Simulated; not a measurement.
## TaTi6V9: density-of-states calculation (part 1 of 2)

- system: TaTi6V9 (16 atoms in the cell)
- method: DFT r2SCAN, scalar-relativistic, plane waves, PAW, no spin polarisation

The structure was built on a prototype by a generator; it need not be a known phase. It belongs to a series of runs on one base structure; here: elements placed on the bcc lattice at random, relaxed. Figures and captions count atoms from 1; the log counts them from 0 in places.

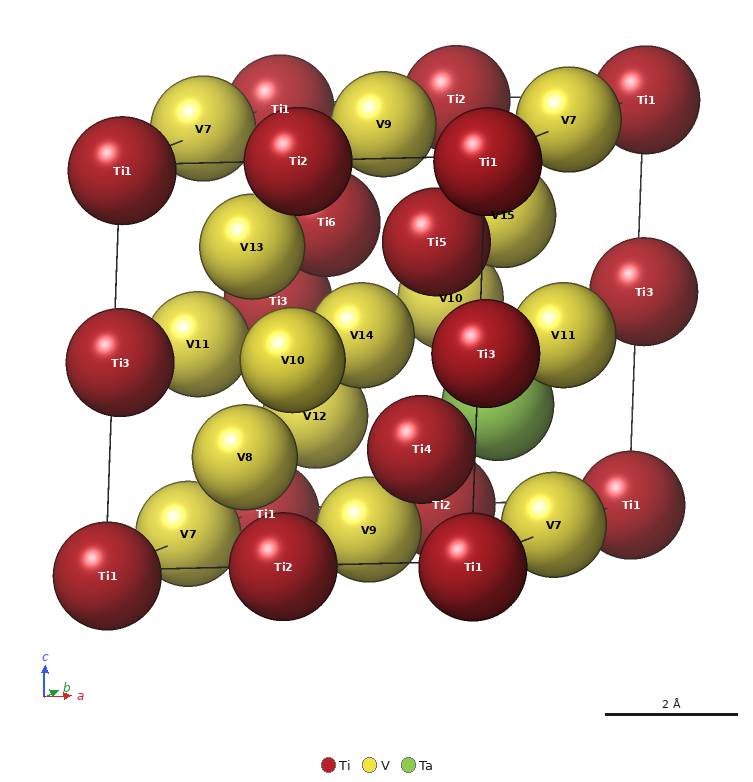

Fig. 1: The input geometry (spheres-only view of the cell of the calculation, seen slightly off an axis; atoms are numbered from 1 in the order of the input).

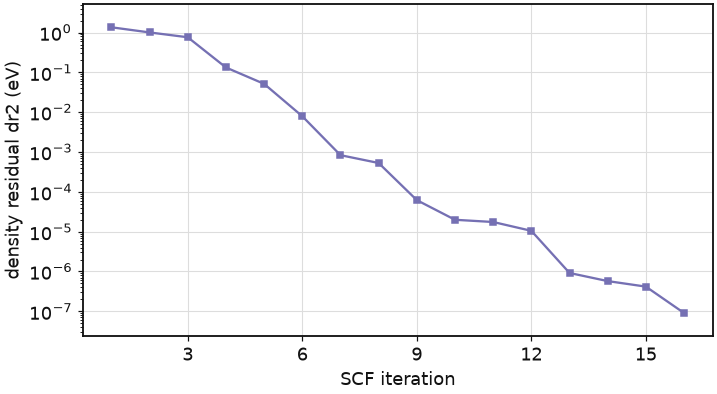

Fig. 2: Convergence of the self-consistent field: density residual dr2 against the SCF iteration. The residual falls at every step.

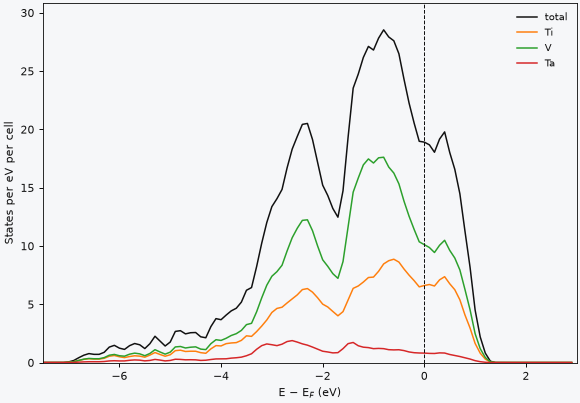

Fig. 3: Density of states (projected on Löwdin-orthogonalised atomic shells), with energies from the Fermi level. There are states at the Fermi level: a metal at this level of theory.

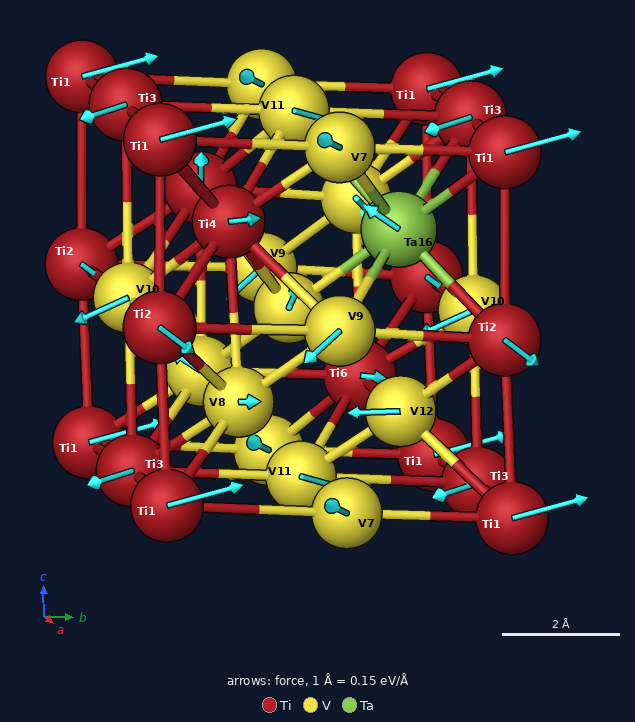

Fig. 4: Forces on the atoms as teal arrows (ball-and-stick view of the cell of the calculation, set on other vectors, seen slightly off an axis; atoms are numbered from 1 in the order of the input). The largest act on Ti1 (0.21 eV/Å); V11 (0.21 eV/Å); Ti3 (0.17 eV/Å); V7, V10 (0.17 eV/Å), among others. The geometry is not a stationary point of this energy.

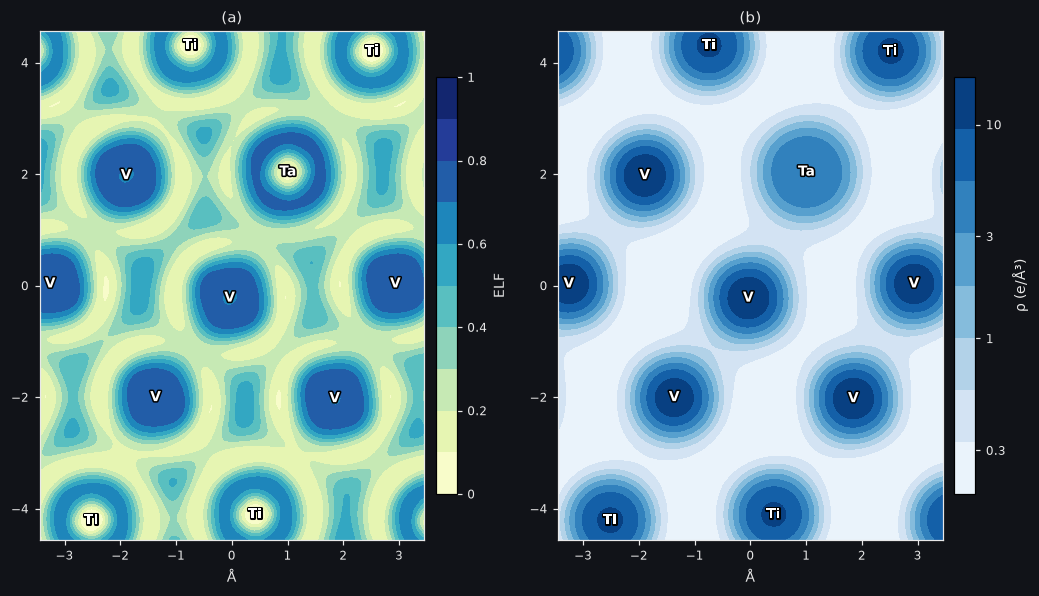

Fig. 5: (a) electron localisation function; (b) valence pseudo-density on the (011̄) plane of the conventional cell. The section cuts through Ti, V and Ta sites. V–V (2.23 Å): the density is about 0.57 e/Å³ at the midpoint; the ELF is about 0.25 at the midpoint; no shared electron pair. Ta–V (2.49 Å): the density is about 0.45 e/Å³ at the midpoint; the ELF is about 0.25 at the midpoint (no shared electron pair). Ta–Ti (2.65 Å): ρ is about 0.32 e/Å³ halfway; the ELF is about 0.25 at the midpoint (no shared electron pair). V–V (2.33 Å): ρ is about 0.48 e/Å³ halfway; the ELF is about 0.25 at the midpoint (no localised pair between them). V–V (2.38 Å): ρ is about 0.42 e/Å³ halfway; the ELF is about 0.25 at the midpoint (no localised pair between them). Away from the nuclei the density in this plane falls to 0.19 e/Å³ at its lowest. The ELF has a maximum of about 0.55 in the space between the atoms. The strong features right at Ti, V and Ta lie inside the PAW spheres (semicore, d or f shells) and say nothing about bonding. Core electrons are frozen (PAW), so the fields are smoothed inside the atomic spheres.

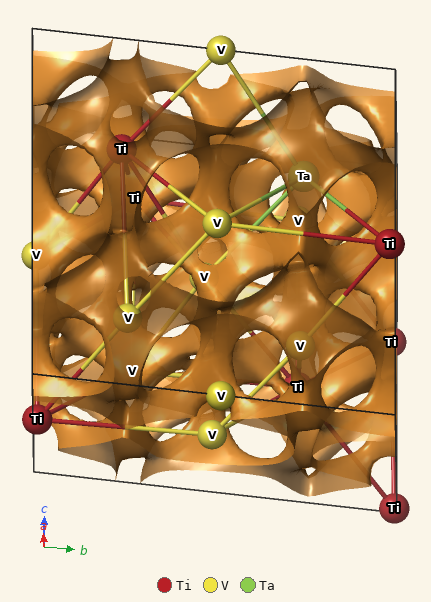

Fig. 6: Isosurface of the ELF at 0.45 (orange), seen at an oblique angle. Only the valence region is drawn (cores and ρ < 0.01 e/Å³ removed). Sticks mark near contacts. The outline is the cell set on symmetry axes. The ELF exceeds this value in one network that runs through the whole crystal, counted in one cell of 16 atoms. Along the contacts the grid gives the following. V–V (2.23 Å): the ELF is about 0.25 at the midpoint; no shared electron pair. Ti–V (2.42 Å): the ELF is about 0.20 at the midpoint; no shared electron pair.

The input that produced these results follows, with the program's output.

## The input
```yaml
crystal:
  lattice:
    - [6.286099, -0.264591, 0.287215]
    - [-0.264591, 6.22773, 0.301764]
    - [0.287215, 0.301764, 6.176915]
  atoms:
    - { symbol: Ti, position: [0.0082957624, 0.9930252387, 0.9867560027] }
    - { symbol: Ti, position: [0.4927682814, 0.9843762907, 0.0003573407] }
    - { symbol: Ti, position: [0.0140724726, 0.0118279336, 0.5103069562] }
    - { symbol: Ti, position: [0.7483485204, 0.2450468746, 0.2442797291] }
    - { symbol: Ti, position: [0.7539033153, 0.2788537404, 0.7510344172] }
    - { symbol: Ti, position: [0.2586795579, 0.7277875789, 0.7413606817] }
    - { symbol: V, position: [0.0014237619, 0.51913118, 0.0106778926] }
    - { symbol: V, position: [0.2585032049, 0.2614646737, 0.2331512999] }
    - { symbol: V, position: [0.4992937649, 0.5093973509, 0.0117415644] }
    - { symbol: V, position: [0.4874448778, 0.0088210964, 0.5064069077] }
    - { symbol: V, position: [0.0195343095, 0.49367242, 0.4820370277] }
    - { symbol: V, position: [0.2439353724, 0.7375899136, 0.2636564085] }
    - { symbol: V, position: [0.2538647905, 0.2704345361, 0.7516405684] }
    - { symbol: V, position: [0.4769180254, 0.4711294735, 0.4973800621] }
    - { symbol: V, position: [0.742506885, 0.7279254424, 0.7487854266] }
    - { symbol: Ta, position: [0.7391550612, 0.746339114, 0.2785713512] }
basis:
  ecutwfc: 500
kpoints:
  mp_grid: { grid: [5, 6, 6] }
hamiltonian:
  xc: r2scan
scf:
  occupations: { method: gaussian, width: 0.1 }
  n_extra_bands: 8
output:
  forces: true
  stress: true
  eigenvalues: true
  populations: true
  dos:
    method: { smearing: { sigma: 0.1, scheme: gaussian } }
    projected: true
    de: 0.02
  write_density: true
  write_potential: true
  elf: true
  volumetric_format: npy
```

Command:
```bash
dft run input.yaml --threads 4 --pin off --max-ram 9216MiB --backend cpu --events-out ev --progress --plain --runs-dir out
```

## What the program printed
```
scf.n_extra_bands = 8 over 101 filled bands (N_el = 202.0): the run solves 109 bands
Engine: dft, x86_64-unknown-linux-gnu
Pseudopotentials: kind: paw
Pseudopotential: Ti, paw, valence charge 12, recommended cutoff 500 eV (meta_gga), Ti.paw
Pseudopotential: V, paw, valence charge 13, recommended cutoff 500 eV (meta_gga), V.paw
Pseudopotential: Ta, paw, valence charge 13, recommended cutoff 500 eV (meta_gga), Ta.paw
Functional definition: r2SCAN
  parameter k0 = 0.174
  parameter k1 = 0.065
  parameter a1 = 4.9479
  exchange = r2scan_x(k0 = k0, k1 = k1, a1 = a1)
  correlation = r2scan_c
Crystal: 16 atoms, lattice volume = 240.250 Å³
Basis set: ecut = 500 eV, 6131 PW (Γ), exchange–correlation on 192×192×192 points (64 copies of the dense FFT grid, shifted against one another)
Bands: 109, of which v1, the nominal top of the filled ones, is band 101 counted from 1 (100 counted from 0)
Symmetry: 1 space group operations
Space group: P1 (ITA 1), of the structure as read, at distance tolerance 6.2e-5 Å
k-points: 92 of 180 (time reversal used)
Non-local potential: Ti, projectors of the file, l = 0: 3, l = 1: 2, l = 2: 3, l = 3: 1
Non-local potential: V, projectors of the file, l = 0: 3, l = 1: 2, l = 2: 3, l = 3: 1
Non-local potential: Ta, projectors of the file, l = 0: 3, l = 1: 2, l = 2: 2, l = 3: 1
PAW form: soft (Blöchl's): semilocal exchange-correlation on the pseudo side does not see the compensation charge
PAW frozen core: Ti, regenerated for the run's functional (the file was generated under x = pbe(κ = 0.804, μ = 0.2195149727645171), c = pbe(β = 0.06672455060314922))
PAW frozen core: V, regenerated for the run's functional (the file was generated under x = pbe(κ = 0.804, μ = 0.2195149727645171), c = pbe(β = 0.06672455060314922))
PAW frozen core: Ta, regenerated for the run's functional (the file was generated under x = pbe(κ = 0.804, μ = 0.2195149727645171), c = pbe(β = 0.06672455060314922))
PAW one-centre angular grid: Ti, 590 points (default); XC on 160 Gauss nodes
PAW one-centre angular grid: V, 590 points (default); XC on 160 Gauss nodes
PAW one-centre angular grid: Ta, 590 points (default); XC on 160 Gauss nodes
Initial density: superposition of atomic densities (neutral atoms: chi_scale 0, normalization atom), corrected by the library's trained network
Initial wavefunctions: pseudopotential atomic-orbital guess
Functional: x = r2scan, c = r2scan; τ floored in thin density (d = 2e-4 eV/Å³)
```

Run time: a run of the r2SCAN single point behind this (16 atoms in its input) needed 1.8 min of wall time on 4 threads of AMD EPYC 7R43 (Zen 3), with a peak memory of 2 GiB. The host was shared with other jobs. The program was a development build.
